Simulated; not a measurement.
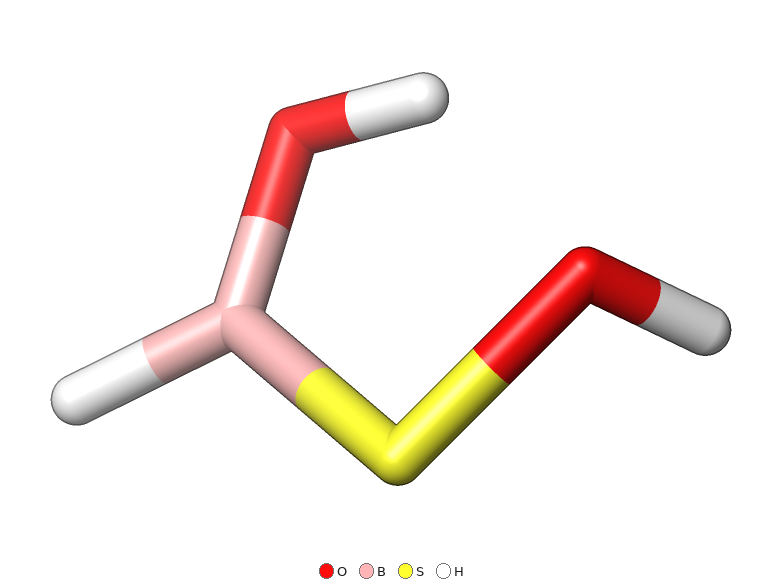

The picture comes from a calculation with the program.

Description:

Formula BH₃O₂S. The point group is C1. Coordination: 2 O bent; 1 B trigonal planar; 1 S bent.

Timing: the run behind this (7 atoms in its input) took 12 s of wall time on 2 threads of Arm Neoverse V1. The host was shared, so the time is rough. The program was a development build.
